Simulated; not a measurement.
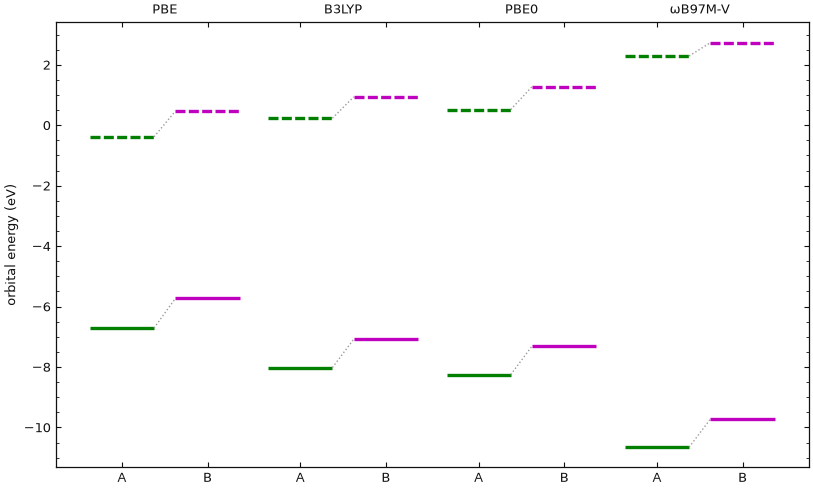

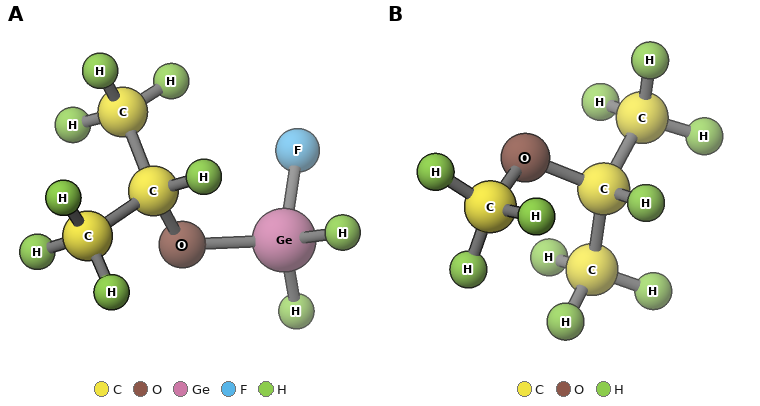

One change: A, C₃H₉FGeO (SMILES CC(C)[O][GeH2][F]), becomes B, C₄H₁₀O (SMILES COC(C)C). GeH₂F (bound through Ge) on O is replaced by CH₃. HOMO (solid) and LUMO (dashed) computed in def2-TZVPP at PBE0-D4/def2-TZVP geometries, both minima by their frequencies, gas phase. Empty levels above zero depend strongly on the basis.

### What does the change do to HOMO and LUMO?

PBE: the HOMO rises by 0.98 eV, the LUMO rises by 0.85 eV, and the separation goes from 6.33 to 6.20 eV. B3LYP: the HOMO rises by 0.94 eV, the LUMO rises by 0.71 eV, and the separation goes from 8.25 to 8.02 eV. PBE0: the HOMO rises by 0.95 eV, the LUMO rises by 0.76 eV, and the separation goes from 8.77 to 8.58 eV. ωB97M-V: the HOMO rises by 0.94 eV, the LUMO rises by 0.45 eV, and the separation goes from 12.95 to 12.45 eV.

### Do the functionals agree on the effect?

They agree on the direction for both levels; the HOMO shift lies between 0.94 and 0.98 eV and the LUMO shift between 0.45 and 0.85 eV, while the separations themselves differ by up to 6.6 eV between functionals.

Note: one conformer of each flexible molecule.
